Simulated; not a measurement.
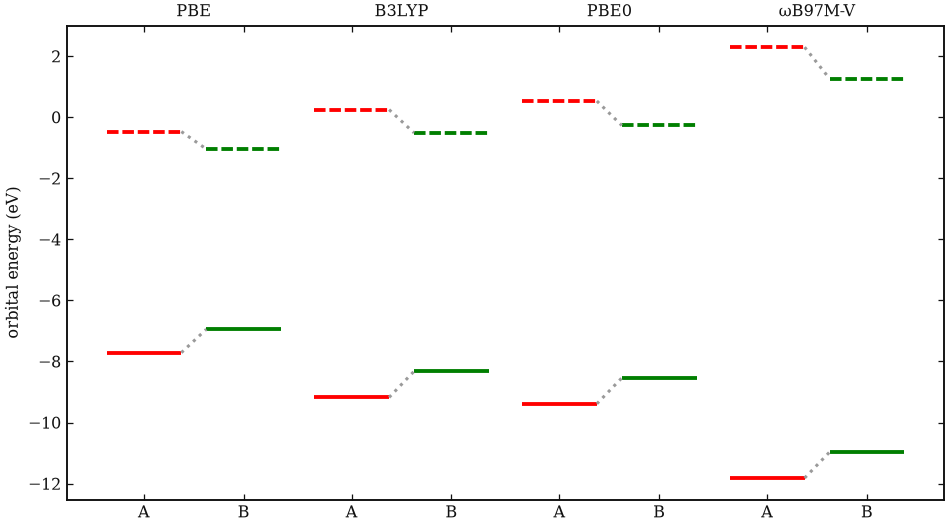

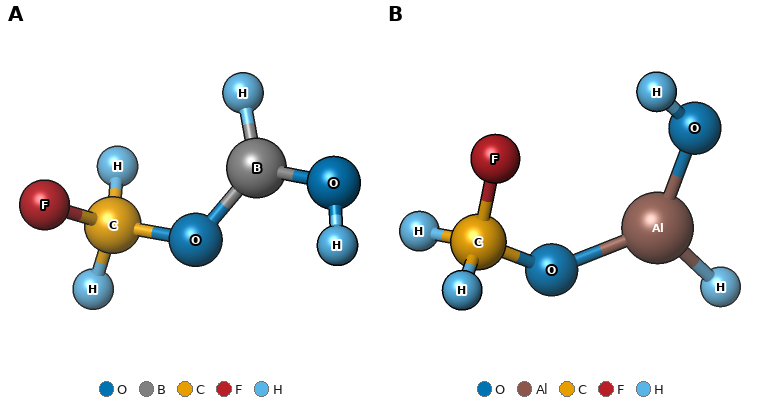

One change: A, CH₄BFO₂ (SMILES OBOCF), becomes B, CH₄AlFO₂ (SMILES [OH][AlH][O]CF). BH₂O (bound through B) on O is replaced by AlH₂O (bound through Al). HOMO (solid) and LUMO (dashed) computed in def2-TZVPP at PBE0-D4/def2-TZVP geometries, both minima by their frequencies, gas phase. Empty levels above zero depend strongly on the basis.

What does the change do to HOMO and LUMO?

Answer. PBE: the HOMO rises by 0.77 eV, the LUMO falls by 0.57 eV, and the separation goes from 7.24 to 5.90 eV. B3LYP: the HOMO rises by 0.85 eV, the LUMO falls by 0.76 eV, and the separation goes from 9.42 to 7.81 eV. PBE0: the HOMO rises by 0.85 eV, the LUMO falls by 0.80 eV, and the separation goes from 9.92 to 8.27 eV. ωB97M-V: the HOMO rises by 0.85 eV, the LUMO falls by 1.03 eV, and the separation goes from 14.11 to 12.23 eV.

Do the functionals agree on the effect?

Answer. They agree on the direction for both levels; the HOMO shift lies between 0.77 and 0.85 eV and the LUMO shift between −1.03 and −0.57 eV, while the separations themselves differ by up to 6.9 eV between functionals.

Caveats: one conformer of each flexible molecule.
